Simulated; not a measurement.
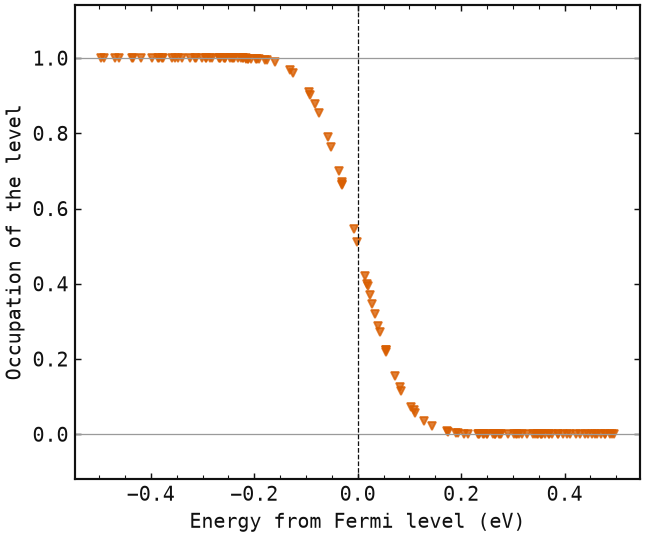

Occupations of the one-electron levels of the k mesh against their energy, from a run on Re₂P, space group Fm-3m, 3 atoms in the cell, with the program.

### Name the smearing function and its width.

Gaussian smearing with a width of 0.1 eV. The occupations stay between 0 and 1 and die off fast, as an error function; the slope at the Fermi level is 1/(√π × width).

Time and hardware: the run behind this (3 atoms in its input) took 2.4 min on one thread of Arm Neoverse V1. The host was shared, and the program was a development build.
